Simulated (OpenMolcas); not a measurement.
**C3H4F2 (SMILES F/C=C\CF): the HOMO–LUMO gap, rung by rung**

C3H4F2 has 9 atoms, charge 0, and is taken as a singlet. SMILES: `F/C=C\CF`. The coordinates come from a PBE0-D4/def2-TZVP relaxation. This is one conformer, not always the lowest.

Quantity: the HOMO–LUMO gap, in eV. The values are calculated.

```
                              level           kind     program  value (eV)  CPU time
    HF/6-31G* (spherical functions)   Hartree–Fock  OpenMolcas       15.02     6.7 s
  BLYP/6-31G* (spherical functions)            GGA  OpenMolcas        5.54      32 s
revPBE/6-31G* (spherical functions)            GGA  OpenMolcas        5.58      30 s
  TPSS/6-31G* (spherical functions)       meta-GGA  OpenMolcas        5.78      42 s
r2SCAN/6-31G* (spherical functions)       meta-GGA  OpenMolcas        6.03      39 s
 BHLYP/6-31G* (spherical functions)  global hybrid  OpenMolcas       10.30      28 s
  PBE0/6-31G* (spherical functions)  global hybrid  OpenMolcas        7.93      28 s
 B3LYP/6-31G* (Cartesian functions)  global hybrid  OpenMolcas        7.44      33 s
```

The values span 5.54 to 15.02 eV. Orbital gaps aren't excitation energies; they tend to grow with the share of exact exchange. CPU times are rough (shared hosts): they show what a rung costs within a factor of a few.

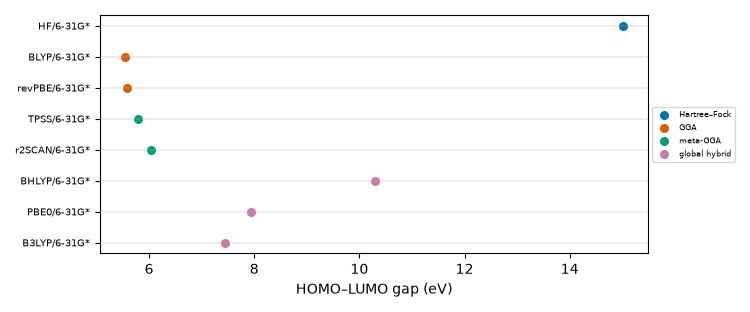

The values of the table, level by level.

Time and hardware: 8 timed runs behind this (inputs of 9 atoms) took 7.5 to 45 s of wall time each (median 32 s), on one thread of Intel Xeon Platinum 8375C (Ice Lake). Launch command of the longest: `pymolcas test.inp > test.log`. The machines were shared with other jobs, which can slow a run.
